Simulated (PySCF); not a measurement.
# C2H2BF: electronic structure in real space, part 2 of 3

Aim: take C2H2BF and pull one bond apart with RHF, UHF and CASSCF, treat its π system by CASSCF and NEVPT2 and localise its valence orbitals.

PySCF 2.14.0; Gaussian basis, gas phase. Earlier steps stand in the parts before.

**4. The π active space (aug-cc-pvdz)**

The input, input.py:

```python
import numpy as np
from pyscf import gto, scf, dft, mcscf, mrpt
from pyscf.mcscf import avas

def solve(mol, dm0=None, hcore=None):
    mf = scf.ROHF(mol) if mol.spin else scf.RHF(mol)
    mf = mf.density_fit(auxbasis='def2-universal-jkfit')
    mf.conv_tol, mf.max_cycle = 1e-8, 80
    if hcore is not None:
        mf.get_hcore = lambda *args: hcore
    mf.kernel(dm0)
    if not mf.converged:
        mf = mf.newton().run(mf.mo_coeff, mf.mo_occ, max_cycle=30)
    assert mf.converged, 'SCF not converged'
    return mf

mol = gto.M(atom='''
C     -1.93048     0.16045     0.00000
C     -0.76407    -0.14064     0.00000
B      0.69889    -0.52696     0.00000
F      1.61732     0.41541     0.00000
H     -2.95022     0.41981     0.00000
H      1.06719    -1.64256     0.00000
''', basis='aug-cc-pvdz', charge=0, spin=0, verbose=4)
mf = solve(mol)
ncas, nel, orbs = avas.avas(mf, ['B 2pz', 'C 2pz'], threshold=0.5, openshell_option=3)
print('active space', nel, ncas)
assert 2 <= ncas <= 10, 'active space too large or empty'
mc = mcscf.CASSCF(mf, ncas, nel)
mc.natorb, mc.max_cycle_macro = True, 60
mc.fix_spin_(ss=mol.spin / 2 * (mol.spin / 2 + 1))
mc.kernel(orbs)
occ = mc.mo_occ[mc.ncore:mc.ncore + ncas]
print('natural occupations', occ.round(4))
e2 = mrpt.NEVPT(mc).kernel()
out = dict(c=mc.mo_coeff[:, mc.ncore:mc.ncore + ncas], occ=occ, e=mc.e_tot, e2=e2, ehf=mf.e_tot, ok=mc.converged, nel=nel, w0=abs(mc.ci).max() ** 2, dm=mc.make_rdm1())
# the other spin state at the same geometry
other = mol.copy().set(spin=2).build()
mo = scf.ROHF(other).density_fit(auxbasis='def2-universal-jkfit').run()
na = (nel + other.spin) // 2
m2 = mcscf.CASSCF(mo, ncas, (na, nel - na))
m2.natorb = True
m2.fix_spin_(ss=other.spin / 2 * (other.spin / 2 + 1))
m2.kernel(mc.mo_coeff)
e2o = mrpt.NEVPT(m2).kernel()
print('other state above this one / eV: CASSCF', (m2.e_tot - mc.e_tot) * 27.211386, 'NEVPT2', (m2.e_tot + e2o - mc.e_tot - e2) * 27.211386)
np.savez('result.npz', eo=m2.e_tot, e2o=e2o, oko=m2.converged, occo=m2.mo_occ[mc.ncore:mc.ncore + ncas], co=m2.mo_coeff[:, mc.ncore:mc.ncore + ncas], **out)
```

On the command line:

```bash
$ OMP_NUM_THREADS=1 python input.py
```

What it wrote:

```text
[ENV] PYSCF_TMPDIR <dir>
[ENV] PYSCF_MAX_MEMORY 1375
[INPUT] verbose = 4
[INPUT] num. atoms = 6
[INPUT] num. electrons = 28
[INPUT] charge = 0
[INPUT] spin (= nelec alpha-beta = 2S) = 0
[INPUT] symmetry False subgroup None
[INPUT] Mole.unit = angstrom
[INPUT] Symbol           X                Y                Z      unit          X                Y                Z       unit  Magmom
[INPUT]  1 C     -1.930480000000   0.160450000000   0.000000000000 AA   -3.648078488950   0.303206556686   0.000000000000 Bohr   0.0
[INPUT]  2 C     -0.764070000000  -0.140640000000   0.000000000000 AA   -1.443883039996  -0.265771082159   0.000000000000 Bohr   0.0
[INPUT]  3 B      0.698890000000  -0.526960000000   0.000000000000 AA    1.320710691197  -0.995810078601   0.000000000000 Bohr   0.0
[INPUT]  4 F      1.617320000000   0.415410000000   0.000000000000 AA    3.056291855782   0.785011129406   0.000000000000 Bohr   0.0
[INPUT]  5 H     -2.950220000000   0.419810000000   0.000000000000 AA   -5.575107807214   0.793325924354   0.000000000000 Bohr   0.0
[INPUT]  6 H      1.067190000000  -1.642560000000   0.000000000000 AA    2.016696822875  -3.103988543166   0.000000000000 Bohr   0.0

nuclear repulsion = 82.9849528105721
number of shells = 42
number of NR pGTOs = 162
number of NR cGTOs = 110
basis = aug-cc-pvdz
ecp = {}

******** <class 'pyscf.df.df_jk.DFRHF'> ********
method = DFRHF
initial guess = minao
damping factor = 0
level_shift factor = 0
DIIS = <class 'pyscf.scf.diis.CDIIS'>
diis_start_cycle = 1
diis_space = 8
diis_damp = 0
SCF conv_tol = 1e-08
SCF conv_tol_grad = None
SCF max_cycles = 80
direct_scf = False
Set gradient conv threshold to 0.0001
Initial guess from minao.
******** <class 'pyscf.df.df.DF'> ********
auxbasis = def2-universal-jkfit
init E= -201.564260559959
  HOMO = -0.309161557948726  LUMO = -0.0153319585781375  gap/eV = 7.99551
cycle= 1 E= -200.971211108634  delta_E= 0.593  |g|= 0.482  |ddm|=  8.5
  HOMO = -0.437194520508299  LUMO = 0.0274908395082063  gap/eV = 12.64473
cycle= 2 E= -201.026223672011  delta_E= -0.055  |g|= 0.245  |ddm|= 2.21
  HOMO = -0.422713190175997  LUMO = 0.0311717589387639  gap/eV = 12.35084
cycle= 3 E= -201.03645253973  delta_E= -0.0102  |g|= 0.057  |ddm|= 0.658
  HOMO = -0.418484553541024  LUMO = 0.0321023029698955  gap/eV = 12.26109
cycle= 4 E= -201.037438939274  delta_E= -0.000986  |g|= 0.00921  |ddm|= 0.358
  HOMO = -0.418648979823692  LUMO = 0.0322705362498583  gap/eV = 12.27015
cycle= 5 E= -201.037483590832  delta_E= -4.47e-05  |g|= 0.0027  |ddm|= 0.0454
  HOMO = -0.41906311026059  LUMO = 0.0322216627413017  gap/eV = 12.28008
cycle= 6 E= -201.037491804242  delta_E= -8.21e-06  |g|= 0.00161  |ddm|= 0.0154
  HOMO = -0.418906219168494  LUMO = 0.0322571300177135  gap/eV = 12.27678
cycle= 7 E= -201.03749455606  delta_E= -2.75e-06  |g|= 0.00095  |ddm|= 0.00417
  HOMO = -0.418878774936448  LUMO = 0.0322516700198339  gap/eV = 12.27588
cycle= 8 E= -201.037496034151  delta_E= -1.48e-06  |g|= 0.000383  |ddm|= 0.00287
  HOMO = -0.4189847617593  LUMO = 0.0322496990760452  gap/eV = 12.27872
cycle= 9 E= -201.037496336395  delta_E= -3.02e-07  |g|= 0.000146  |ddm|= 0.00144
  HOMO = -0.418971958988841  LUMO = 0.0322452482123934  gap/eV = 12.27825
cycle= 10 E= -201.03749635964  delta_E= -2.32e-08  |g|= 3.38e-05  |ddm|= 0.000568
  HOMO = -0.418982059651155  LUMO = 0.0322435585714391  gap/eV = 12.27847
cycle= 11 E= -201.037496360514  delta_E= -8.74e-10  |g|= 4.32e-06  |ddm|= 0.000274
  HOMO = -0.418982360128076  LUMO = 0.0322435220329691  gap/eV = 12.27848
Extra cycle  E= -201.037496360526  delta_E= -1.23e-11  |g|= 1.92e-06  |ddm|= 3.47e-05
converged SCF energy = -201.037496360526

******** AVAS flags ********
aolabels = ['B 2pz', 'C 2pz']
ncore = 0
minao = minao
threshold = 0.5
with_iao = False
openshell_option = 3
canonicalize = True

** AVAS **
  Total number of HF MOs  is equal to    110
  Number of occupied HF MOs is equal to  14
reference AO indices for minao ['B 2pz', 'C 2pz']:
 [ 4  9 14]
Option 3: threshold 0.5, num open shell 0
Active from occupied = 1 , eig [0.99665995]
Inactive from occupied = 13
Active from unoccupied = 2 , eig [0.84923633 0.99962362]
Inactive from unoccupied = 94
Dimensions of active 3
# of alpha electrons 1
# of beta electrons 1
active space 2 3

******** <class 'pyscf.mcscf.df.DFCASSCF'> ********
CAS (1e+1e, 3o), ncore = 13, nvir = 94
max_cycle_macro = 60
max_cycle_micro = 4
conv_tol = 1e-07
conv_tol_grad = None
orbital rotation max_stepsize = 0.02
orbital rotation threshold for CI restart = 0.01
augmented hessian ah_max_cycle = 30
augmented hessian ah_conv_tol = 1e-12
augmented hessian ah_linear dependence = 1e-14
augmented hessian ah_level shift = 1e-08
augmented hessian ah_start_tol = 2.5
augmented hessian ah_start_cycle = 3
augmented hessian ah_grad_trust_region = 3
kf_trust_region = 3
kf_interval = 4
ci_response_space = 4
ci_grad_trust_region = 3
with_dep4 0
natorb = True
canonicalization = True
sorting_mo_energy = False
ao2mo_level = 2
internal_rotation = False
******** <class 'pyscf.fci.addons.SpinPenaltyFCISolver'> ********
max. cycles = 50
conv_tol = 1e-08
davidson only = True
linear dependence = 1e-12
level shift = 0.001
max iter space = 12
nroots = 1
pspace_size = 400
spin = None
DFCASCI/DFCASSCF: density fitting for JK matrix and 2e integral transformation
CASCI E = -201.059403962497  S^2 = 0.0000000
Set conv_tol_grad to 0.000316228
macro iter   1 ( 21 JK    4 micro), CASSCF E = -201.063406400828  dE = -4.00243833e-03  S^2 = 0.0000000
               |grad[o]|=0.0348  |grad[c]|=0.0102  |ddm|=0.0137  |maxRot[o]|=0.262
macro iter   2 ( 15 JK    4 micro), CASSCF E = -201.063729506314  dE = -3.23105486e-04  S^2 = 0.0000000
               |grad[o]|=0.00992  |grad[c]|=0.000542  |ddm|=0.00463  |maxRot[o]|=0.0753
macro iter   3 (  8 JK    2 micro), CASSCF E = -201.063729847560  dE = -3.41246192e-07  S^2 = 0.0000000
               |grad[o]|=0.000247  |grad[c]|=4.99e-05  |ddm|=0.000354  |maxRot[o]|=0.00247
macro iter   4 (  4 JK    1 micro), CASSCF E = -201.063729855357  dE = -7.79633069e-09  S^2 = 0.0000000
               |grad[o]|=5.15e-05  |grad[c]|=3.11e-05  |ddm|=7.09e-05  |maxRot[o]|=0.000451
1-step CASSCF converged in   4 macro ( 48 JK  11 micro) steps
CASSCF canonicalization
Natural occ [1.9337586 0.0617584 0.004483 ]
Natural orbital (expansion on meta-Lowdin AOs) in CAS space
               #1        #2        #3
0 C 1s          -0.00000  -0.00000   0.00000
0 C 2s          -0.00000   0.00000   0.00000
0 C 3s           0.00000  -0.00000   0.00000
0 C 4s          -0.00000  -0.00000   0.00000
0 C 2px         -0.00000   0.00000   0.00000
0 C 2py         -0.00000   0.00000   0.00000
0 C 2pz          0.67087   0.73719   0.04299
...
3 F 4px          0.00000   0.00000  -0.00512
3 F 4py         -0.00000  -0.00000   0.00729
3 F 4pz         -0.02351  -0.00043  -0.00000
3 F 3dxy        -0.00000   0.00000  -0.00403
3 F 3dyz        -0.00613   0.00145   0.00000
3 F 3dz^2       -0.00000  -0.00000   0.00209
3 F 3dxz        -0.00045   0.00047   0.00000
3 F 3dx2-y2      0.00000   0.00000  -0.00053
3 F 4dxy        -0.00000  -0.00000  -0.00511
3 F 4dyz        -0.01162   0.00202   0.00000
3 F 4dz^2       -0.00000   0.00000   0.00269
3 F 4dxz        -0.00200   0.00047   0.00000
3 F 4dx2-y2      0.00000   0.00000  -0.00044
4 H 1s          -0.00000  -0.00000   0.15667
4 H 2s           0.00000  -0.00000   0.68195
4 H 3s           0.00000   0.00000   0.55302
4 H 2px         -0.00000   0.00000  -0.07319
4 H 2py         -0.00000   0.00000   0.01634
4 H 2pz          0.06457   0.00050  -0.00000
4 H 3px          0.00000   0.00000  -0.09179
4 H 3py         -0.00000   0.00000   0.01996
4 H 3pz          0.03897  -0.01484  -0.00000
5 H 1s           0.00000  -0.00000   0.02083
5 H 2s          -0.00000  -0.00000   0.11625
5 H 3s          -0.00000   0.00000   0.10789
5 H 2px          0.00000   0.00000   0.00093
5 H 2py          0.00000  -0.00000  -0.01209
5 H 2pz         -0.00662  -0.00158   0.00000
5 H 3px          0.00000   0.00000   0.00053
5 H 3py         -0.00000   0.00000  -0.01483
5 H 3pz         -0.00870  -0.00413   0.00000
<CAS-nat-orb|mo-hf>  14     15       0.99608980
<CAS-nat-orb|mo-hf>  15     13       0.99558416
<CAS-nat-orb|mo-hf>  16     16      -0.99979364
CASSCF energy = -200.892079723191
CASCI E = -200.892079723191  E(CI) = -1.12012252978633  S^2 = 2.0000000

******** <class 'pyscf.mrpt.nevpt2.NEVPT'> ********
NEVPT2 (2e+0e, 3o), ncore = 13, nvir = 94
root = 0

WARN: Active orbitals [2] (occs = [-0.]) are canonicalized with external orbitals

Natural occ [ 1.  1. -0.]
Natural orbital (expansion on meta-Lowdin AOs) in CAS space
               #1        #2        #3
0 C 1s           0.00000  -0.00000   0.00092
0 C 2s           0.00000  -0.00000  -0.06496
0 C 3s          -0.00000  -0.00000   0.08514
0 C 4s          -0.00000  -0.00000   0.16261
0 C 2px         -0.00000  -0.00000   0.04360
0 C 2py         -0.00000  -0.00000  -0.01831
0 C 2pz          0.65598   0.67580  -0.00000
0 C 3px         -0.00000   0.00000  -0.10478
0 C 3py         -0.00000   0.00000   0.02126
0 C 3pz          0.09112  -0.02212  -0.00000
0 C 4px          0.00000   0.00000  -0.22608
0 C 4py          0.00000   0.00000   0.05596
0 C 4pz          0.00745  -0.00789  -0.00000
0 C 3dxy         0.00000  -0.00000   0.01420
0 C 3dyz         0.01053  -0.00515  -0.00000
0 C 3dz^2       -0.00000  -0.00000   0.01570
0 C 3dxz        -0.03879   0.01945   0.00000
0 C 3dx2-y2      0.00000  -0.00000  -0.02398
0 C 4dxy         0.00000   0.00000  -0.01808
0 C 4dyz         0.01803   0.00398  -0.00000
0 C 4dz^2        0.00000  -0.00000  -0.02216
0 C 4dxz        -0.06375  -0.01643   0.00000
0 C 4dx2-y2      0.00000   0.00000   0.03467
1 C 1s           0.00000  -0.00000   0.00059
1 C 2s           0.00000   0.00000   0.00562
1 C 3s          -0.00000   0.00000  -0.03304
1 C 4s           0.00000  -0.00000   0.04825
1 C 2px          0.00000  -0.00000  -0.02483
1 C 2py          0.00000  -0.00000   0.01003
1 C 2pz         -0.44648   0.69934   0.00000
1 C 3px         -0.00000  -0.00000  -0.01373
1 C 3py          0.00000   0.00000   0.00277
1 C 3pz         -0.06483  -0.01164   0.00000
1 C 4px         -0.00000  -0.00000  -0.08790
1 C 4py         -0.00000   0.00000   0.02558
1 C 4pz          0.01829  -0.01255   0.00000
1 C 3dxy         0.00000   0.00000  -0.00008
1 C 3dyz         0.02618  -0.00033  -0.00000
1 C 3dz^2       -0.00000   0.00000   0.00176
1 C 3dxz        -0.07368  -0.00813   0.00000
1 C 3dx2-y2      0.00000   0.00000  -0.00065
1 C 4dxy         0.00000  -0.00000  -0.00098
1 C 4dyz         0.01843  -0.00667  -0.00000
1 C 4dz^2        0.00000  -0.00000   0.00396
1 C 4dxz        -0.03790   0.01708   0.00000
1 C 4dx2-y2      0.00000  -0.00000   0.00113
2 B 1s          -0.00000   0.00000   0.00015
2 B 2s           0.00000  -0.00000   0.00888
2 B 3s           0.00000  -0.00000   0.02306
2 B 4s           0.00000  -0.00000   0.12453
2 B 2px          0.00000  -0.00000  -0.00963
2 B 2py          0.00000  -0.00000   0.02051
2 B 2pz         -0.54906   0.21006   0.00000
2 B 3px          0.00000   0.00000  -0.00526
2 B 3py          0.00000   0.00000  -0.00451
2 B 3pz         -0.04655  -0.01959   0.00000
2 B 4px          0.00000  -0.00000  -0.14649
2 B 4py          0.00000   0.00000   0.05731
2 B 4pz         -0.00583  -0.00136   0.00000
2 B 3dxy        -0.00000   0.00000   0.00665
2 B 3dyz         0.00291  -0.00116  -0.00000
2 B 3dz^2        0.00000  -0.00000   0.01151
2 B 3dxz         0.08551  -0.02220  -0.00000
2 B 3dx2-y2     -0.00000   0.00000  -0.00344
2 B 4dxy        -0.00000  -0.00000   0.00028
2 B 4dyz         0.02147  -0.00794  -0.00000
2 B 4dz^2       -0.00000  -0.00000   0.01081
2 B 4dxz         0.02430   0.01446  -0.00000
2 B 4dx2-y2      0.00000  -0.00000  -0.01810
3 F 1s           0.00000  -0.00000   0.00004
3 F 2s          -0.00000   0.00000  -0.00415
3 F 3s          -0.00000   0.00000   0.00102
3 F 4s           0.00000   0.00000   0.01556
3 F 2px          0.00000  -0.00000   0.00115
3 F 2py          0.00000  -0.00000  -0.00012
3 F 2pz          0.15381  -0.08028  -0.00000
3 F 3px          0.00000  -0.00000  -0.00217
3 F 3py         -0.00000  -0.00000   0.00807
3 F 3pz          0.03620  -0.01787  -0.00000
3 F 4px          0.00000   0.00000  -0.00512
3 F 4py         -0.00000  -0.00000   0.00729
3 F 4pz         -0.02351  -0.00043   0.00000
3 F 3dxy        -0.00000   0.00000  -0.00403
3 F 3dyz        -0.00613   0.00145   0.00000
3 F 3dz^2       -0.00000  -0.00000   0.00209
3 F 3dxz        -0.00045   0.00047   0.00000
3 F 3dx2-y2      0.00000   0.00000  -0.00053
3 F 4dxy        -0.00000  -0.00000  -0.00511
3 F 4dyz        -0.01162   0.00202   0.00000
3 F 4dz^2       -0.00000   0.00000   0.00269
3 F 4dxz        -0.00200   0.00047   0.00000
3 F 4dx2-y2      0.00000   0.00000  -0.00044
4 H 1s          -0.00000  -0.00000   0.15667
4 H 2s           0.00000  -0.00000   0.68195
4 H 3s           0.00000   0.00000   0.55302
4 H 2px         -0.00000   0.00000  -0.07319
4 H 2py         -0.00000   0.00000   0.01634
4 H 2pz          0.06457   0.00050  -0.00000
4 H 3px          0.00000   0.00000  -0.09179
4 H 3py         -0.00000   0.00000   0.01996
4 H 3pz          0.03897  -0.01484  -0.00000
5 H 1s           0.00000  -0.00000   0.02083
5 H 2s          -0.00000  -0.00000   0.11625
5 H 3s          -0.00000   0.00000   0.10789
5 H 2px          0.00000   0.00000   0.00093
5 H 2py          0.00000  -0.00000  -0.01209
5 H 2pz         -0.00662  -0.00158   0.00000
5 H 3px          0.00000   0.00000   0.00053
5 H 3py         -0.00000   0.00000  -0.01483
5 H 3pz         -0.00870  -0.00413   0.00000
<CAS-nat-orb|mo-hf>  14     15       0.99608980
<CAS-nat-orb|mo-hf>  15     13       0.99558416
<CAS-nat-orb|mo-hf>  16     16      -0.99979364
Using density fitting integrals for NEVPT2
Sr    (-1)',   E = -0.00000088771176
Si    (+1)',   E = -0.00001400832886
Sijrs (0)  ,   E = -0.39860200790708
Sijr  (+1) ,   E = -0.01636981447295
Srsi  (-1) ,   E = -0.07131863806244
Srs   (-2) ,   E = -0.00139714586772
Sij   (+2) ,   E = -0.00017558735337
Sir   (0)' ,   E = -0.01311066078260
Nevpt2 Energy = -0.500988750486796
other state above this one / eV: CASSCF 4.670838003312514 NEVPT2 5.185058728211813
```

Run time: 48 s. Hardware: 1 thread of Arm Neoverse V1, shared host; peak memory 0.25 GiB.

**5. What the saved matrices give**

Natural occupations, CASSCF(2,3):

```tsv
orbital	singlet	triplet
1	1.934	1.000
2	0.062	1.000
3	0.004	0.000
```

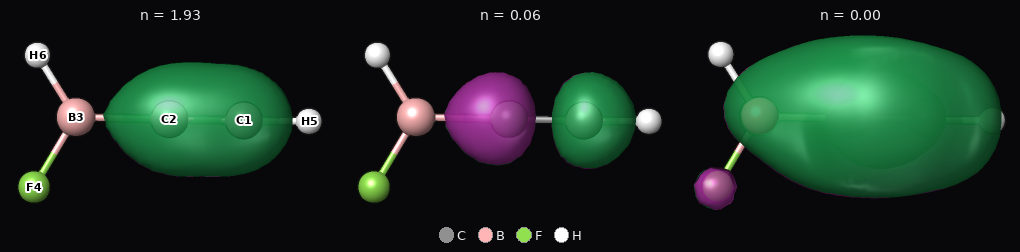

Natural orbitals of the π active space, CASSCF(2,3), singlet state, in order of falling occupation. The active space holds only one of the two perpendicular π systems.

**How multiconfigurational is the state?**

The leading determinant weighs 0.97; the effective number of unpaired electrons, Σ n²(2−n)², is 0.03; the most occupied of the weakly occupied orbitals holds 0.06 e, as in an ordinary closed-shell π system. The active space lowers the energy by 0.71 eV against Hartree–Fock.

**Where does the lowest triplet lie relative to the singlet, at this geometry and within this active space?**

5.18 eV above it by NEVPT2 (+4.67 eV by CASSCF). This is a vertical energy for π states alone; a state that uses lone pairs or σ orbitals may lie lower.

(Continued in part 3 of 3.)
